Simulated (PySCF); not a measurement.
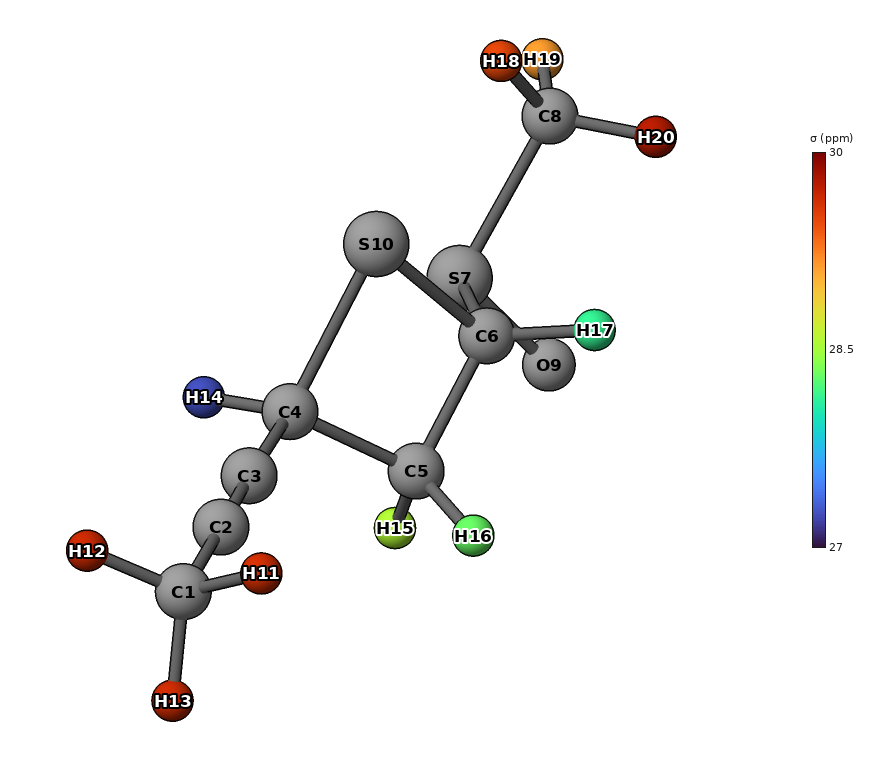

Atoms are coloured by their isotropic NMR shieldings (H only, the others grey). The geometry was computed by an optimisation with GFN2-xTB. No frequency run is at hand to confirm it as a minimum. Properties computed with GIAO PBE0/pcSseg-1 NMR shielding, non-relativistic, gas phase (PySCF 2.14.0).

Q: Which H atom is the most shielded (lowest chemical shift)?

A: H20 (29.74 ppm).

Q: Which H atom is the least shielded (highest chemical shift)?

A: H14 (27.26 ppm).

Q: How wide is the range of H shifts?

A: 2.48 ppm.

List the isotropic NMR shieldings of the H atoms.

| atom | σ (ppm) |
| --- | --- |
| H11 | 29.62 |
| H12 | 29.65 |
| H13 | 29.64 |
| H14 | 27.26 |
| H15 | 28.57 |
| H16 | 28.31 |
| H17 | 28.14 |
| H18 | 29.49 |
| H19 | 29.12 |
| H20 | 29.74 |

Cost: the PBE0/pcSseg-1 NMR shielding run behind this (20 atoms in its input) needed 95 s of wall time on one thread of Intel Xeon at 2.7 GHz, with a peak memory of 1 GiB. The host was shared with other jobs, which can slow a run.
